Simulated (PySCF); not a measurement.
Run report: C₂H₆OZn, geometry relaxation

- system: C₂H₆OZn, SMILES C[CH2][Zn][OH]
- method: PBE0-D3(BJ)/def2-SVPD geometry optimisation, gas phase (PySCF 2.14.0)

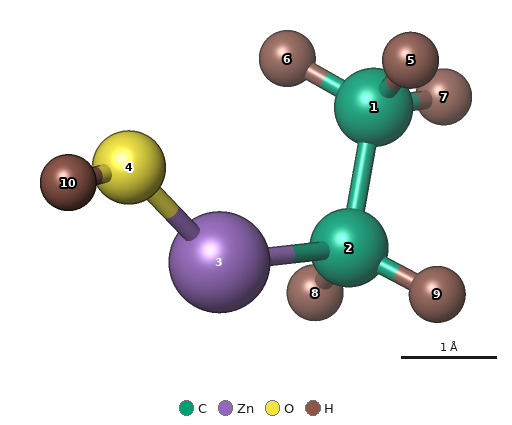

Fig. 1: The starting structure (ball-and-stick view, seen at a tilt; atoms are numbered from 1 in the order of the input). Sticks mark near contacts.

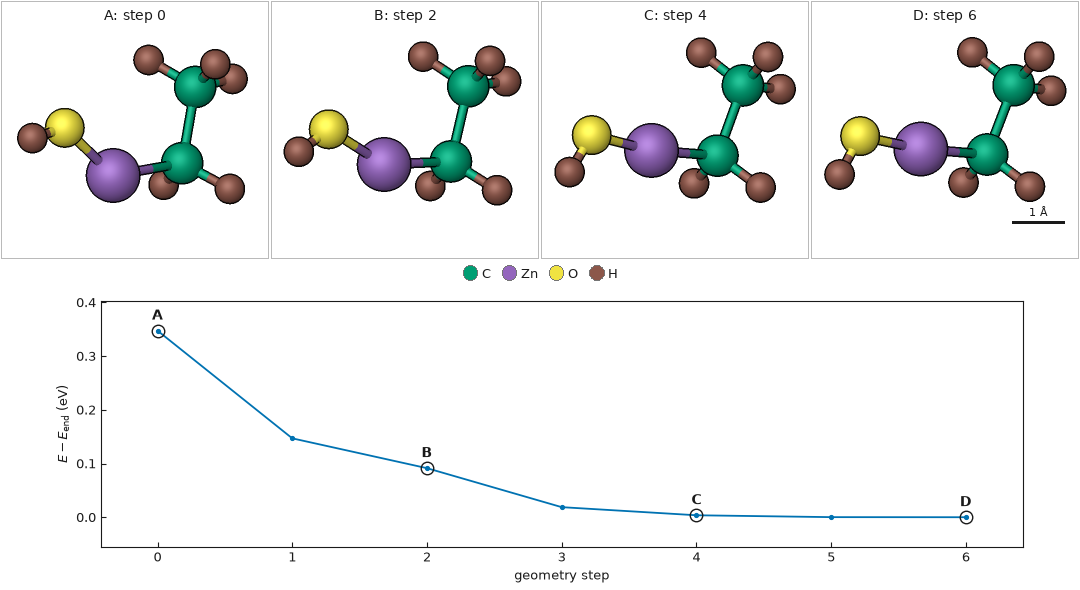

Fig. 2: Frames of the relaxation (ball-and-stick view, seen at a tilt) above the curves, on which the letters mark them (steps are counted from 0).

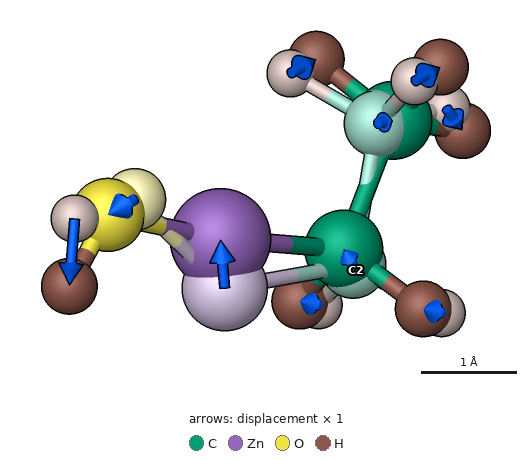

Fig. 3: Start (faint) and end (solid) with the displacements as blue arrows, at true length (ball-and-stick view, seen at a tilt). The two geometries are laid on each other by the best rigid fit. The energy falls by 0.347 eV in 6 geometry steps. The largest force component goes from 1.9 to 0.015 eV/Å. H10 moves most after the best rigid fit: 0.72 Å. By element the largest moves are H 0.72 Å, Zn 0.53 Å, O 0.43 Å, C 0.25 Å. Among the contacts that change: C2–Zn3 2.015 → 1.937 Å, Zn3–O4 1.738 → 1.793 Å, C1–H5 1.088 → 1.100 Å, O4–H10 0.952 → 0.959 Å. Among the angles that change: C2–Zn3–O4 140.6° → 175.1°, Zn3–O4–H10 135.3° → 120.3°, C1–C2–Zn3 108.3° → 114.2°. (Atoms are counted from 1 in the order of the input.)

The input and output of the run follow.

## The input
```
{"job": {"xc": "PBE0", "basis": "def2-SVPD", "d3": "d3bj", "grid": 2, "kind": "geom"}, "charge": 0, "multiplicity": 1}
C      0.370002     0.772772    -0.990538
C     -0.620237    -0.358391    -0.746308
Zn    -0.458542    -0.935669     1.177473
O      0.436150    -0.564769     2.620841
H      1.393089     0.450399    -0.805995
H      0.159929     1.627757    -0.350672
H      0.302614     1.103856    -2.028757
H     -1.627688    -0.015712    -0.969216
H     -0.404291    -1.183824    -1.420155
H      0.448975    -0.896419     3.513328
```

The first line tells a small driver script what to run in PySCF; the rest is the geometry in Å.

Launch command:
```bash
OMP_NUM_THREADS=1 python <driver script> task.json out
```

## What the program printed
```
step   0  E = -1933.67283082  max force = 0.037723
step   1  E = -1933.68019681  max force = 0.007378
step   2  E = -1933.68223882  max force = 0.004813
step   3  E = -1933.68490488  max force = 0.007984
step   4  E = -1933.68545977  max force = 0.005211
step   5  E = -1933.68558803  max force = 0.001079
step   6  E = -1933.68559418  max force = 0.000294
optimisation converged
```

## Trajectory as extended XYZ (Å, eV, eV/Å), 7 frames, from step=0 to step=6
```
10
Properties=species:S:1:pos:R:3:forces:R:3 step=0 energy=-52617.91784
C     0.3700    0.7728   -0.9905   -0.2794  -0.3481   0.1446
C    -0.6202   -0.3584   -0.7463    0.0286  -0.2989   0.8432
Zn   -0.4585   -0.9357    1.1775   -0.2383   0.5069  -1.9398
O     0.4361   -0.5648    2.6208    0.5470   0.1332   1.1210
H     1.3931    0.4504   -0.8060    0.3871   0.0184   0.0576
H     0.1599    1.6278   -0.3507    0.0473   0.3457   0.1843
H     0.3026    1.1039   -2.0288    0.0642   0.1905  -0.3201
H    -1.6277   -0.0157   -0.9692   -0.4712   0.0180  -0.0351
H    -0.4043   -1.1838   -1.4202   -0.0075  -0.4252  -0.2099
H     0.4490   -0.8964    3.5133   -0.0778  -0.1405   0.1542
10
Properties=species:S:1:pos:R:3:forces:R:3 step=1 energy=-52618.11828
C     0.3569    0.7832   -1.0523   -0.1139  -0.1019  -0.0410
C    -0.6129   -0.3557   -0.7338    0.0141  -0.1354   0.3763
Zn   -0.3509   -0.8193    1.1657    0.3376   0.3794  -0.0697
O     0.4699   -0.5828    2.7574   -0.1474  -0.0484  -0.2523
H     1.4016    0.4869   -0.8898    0.0708   0.0445   0.0015
H     0.1640    1.6685   -0.4322    0.0449   0.0699   0.0115
H     0.2634    1.0928   -2.1043    0.0435   0.0653  -0.0552
H    -1.6466   -0.0421   -0.9301   -0.1002  -0.0264   0.0479
H    -0.4153   -1.2174   -1.3848   -0.0098  -0.1127   0.0118
H     0.3698   -1.0141    3.6041   -0.1397  -0.1343  -0.0307
10
Properties=species:S:1:pos:R:3:forces:R:3 step=2 energy=-52618.17384
C     0.3592    0.7955   -1.0814   -0.0991  -0.0685  -0.0908
C    -0.5918   -0.3461   -0.7046   -0.0112  -0.0586   0.1112
Zn   -0.3055   -0.7730    1.1721    0.2448   0.2475   0.0182
O     0.4546   -0.6056    2.7879   -0.0506  -0.0364  -0.0153
H     1.4143    0.5209   -0.9390    0.0099   0.0023   0.0059
H     0.1793    1.7003   -0.4828    0.0056   0.0066   0.0075
H     0.2418    1.0819   -2.1396    0.0161   0.0150   0.0010
H    -1.6384   -0.0542   -0.8775   -0.0149  -0.0004   0.0047
H    -0.4058   -1.2306   -1.3320    0.0010  -0.0158  -0.0019
H     0.2924   -1.0891    3.5969   -0.1015  -0.0917  -0.0404
10
Properties=species:S:1:pos:R:3:forces:R:3 step=3 energy=-52618.24639
C     0.3562    0.8207   -1.1704    0.0436   0.0795  -0.0987
C    -0.5226   -0.3076   -0.6264   -0.0748   0.0140  -0.2401
Zn   -0.1632   -0.6370    1.2275    0.0045   0.0271  -0.0771
O     0.4084   -0.6758    2.9051    0.0904  -0.0500   0.4105
H     1.4305    0.5928   -1.0856   -0.0461  -0.0253   0.0056
H     0.1983    1.7703   -0.6350   -0.0227  -0.0478  -0.0039
H     0.1629    1.0267   -2.2378   -0.0236  -0.0445   0.0513
H    -1.5913   -0.0620   -0.7456    0.0467   0.0038  -0.0262
H    -0.3578   -1.2384   -1.1949   -0.0048   0.0511  -0.0033
H     0.0786   -1.2897    3.5631   -0.0133  -0.0080  -0.0182
10
Properties=species:S:1:pos:R:3:forces:R:3 step=4 energy=-52618.26149
C     0.3563    0.8322   -1.2105    0.0364   0.0540  -0.0516
C    -0.4908   -0.2860   -0.6001   -0.0086   0.0416  -0.1224
Zn   -0.1091   -0.5884    1.2658   -0.0462  -0.0041  -0.1415
O     0.3819   -0.7145    2.9718    0.0656  -0.0201   0.2680
H     1.4351    0.6198   -1.1512   -0.0354  -0.0271   0.0084
H     0.2024    1.7980   -0.7046   -0.0232  -0.0392   0.0030
H     0.1265    0.9958   -2.2772   -0.0226  -0.0375   0.0348
H    -1.5646   -0.0562   -0.7025    0.0314   0.0044  -0.0040
H    -0.3325   -1.2311   -1.1464    0.0041   0.0286   0.0097
H    -0.0053   -1.3698    3.5550   -0.0014  -0.0007  -0.0043
10
Properties=species:S:1:pos:R:3:forces:R:3 step=5 energy=-52618.26498
C     0.3566    0.8357   -1.2291    0.0172   0.0209  -0.0139
C    -0.4767   -0.2755   -0.5923    0.0051   0.0145  -0.0085
Zn   -0.0915   -0.5700    1.2824   -0.0254  -0.0203  -0.0419
O     0.3709   -0.7252    3.0052    0.0206   0.0107   0.0555
H     1.4354    0.6259   -1.1787   -0.0065  -0.0049  -0.0005
H     0.2003    1.8065   -0.7358   -0.0051  -0.0065  -0.0019
H     0.1082    0.9752   -2.2940   -0.0047  -0.0072   0.0036
H    -1.5514   -0.0511   -0.6896    0.0007  -0.0010   0.0057
H    -0.3194   -1.2258   -1.1281    0.0019  -0.0036   0.0077
H    -0.0324   -1.3958    3.5598   -0.0039  -0.0026  -0.0059
10
Properties=species:S:1:pos:R:3:forces:R:3 step=6 energy=-52618.26514
C     0.3571    0.8358   -1.2337   -0.0002  -0.0014  -0.0019
C    -0.4737   -0.2737   -0.5903    0.0088   0.0124   0.0056
Zn   -0.0904   -0.5668    1.2861   -0.0086  -0.0151  -0.0070
O     0.3681   -0.7236    3.0125    0.0064   0.0144   0.0049
H     1.4359    0.6267   -1.1849    0.0000  -0.0010  -0.0003
H     0.1997    1.8082   -0.7444   -0.0012  -0.0002  -0.0008
H     0.1048    0.9688   -2.2983   -0.0008  -0.0014  -0.0016
H    -1.5489   -0.0510   -0.6865   -0.0020  -0.0003   0.0023
H    -0.3164   -1.2262   -1.1221    0.0011  -0.0044   0.0026
H    -0.0362   -1.3982    3.5617   -0.0036  -0.0031  -0.0038
```

## Key numbers

| quantity | value |
| --- | --- |
| outcome | converged |
| total energy | −1933.685594 hartree |
| dipole moment | 1.95 D |
| point group | Cs |
| hardware | 1 CPU thread, shared host |
| wall time | 100 s |
| peak memory | 0.64 GiB |

Hardware: one thread of Arm Neoverse N1. The machine was shared with other jobs.
